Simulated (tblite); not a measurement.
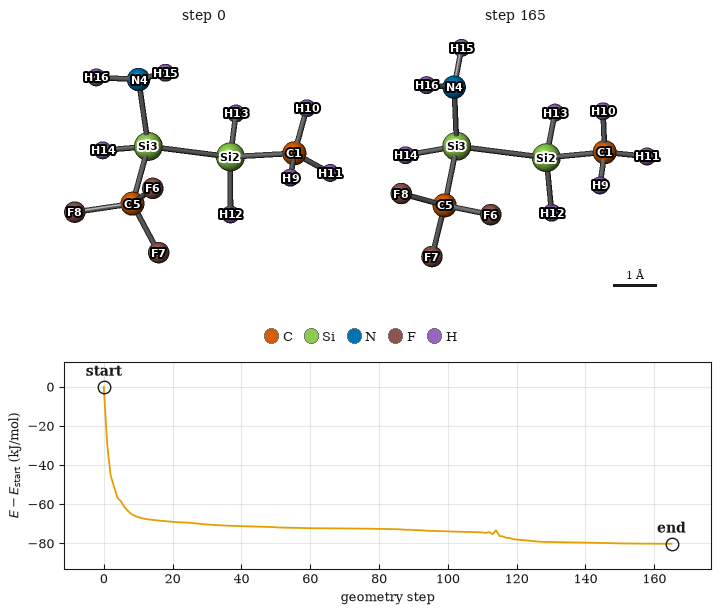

First and last geometry of a relaxation of C2H8F3NSi2, with the history of the run. A ball-and-stick model, seen at a tilt.

Computed with GFN2-xTB geometry optimisation, gas phase (tblite). 

### What do the curves and the structures tell?

It converged. After 165 geometry steps the energy has fallen by 80.1 kJ/mol. H15 moves most after the best rigid fit: 1.33 Å. Largest moves by element: H 1.33 Å, F 1.01 Å, N 0.20 Å, Si 0.17 Å, C 0.16 Å. Some distances before and after: Si2–Si3 2.191 → 2.313 Å, Si3–C5 1.875 → 1.948 Å, Si3–N4 1.780 → 1.718 Å, N4–H16 1.050 → 1.009 Å. Bond angles that change, for instance: Si3–N4–H16 108.4° → 120.9°, Si2–Si3–H14 107.2° → 119.1°, N4–Si3–H14 106.3° → 115.0°. Among other motions, groups turn about Si3–C5 by about 40°.

Cost: the GFN2-xTB geometry optimisation behind this (16 atoms in its input) took 2.1 s on one thread of Arm Neoverse N1, with a peak memory of 0.18 GiB. The host was shared with other jobs, which can slow a run.
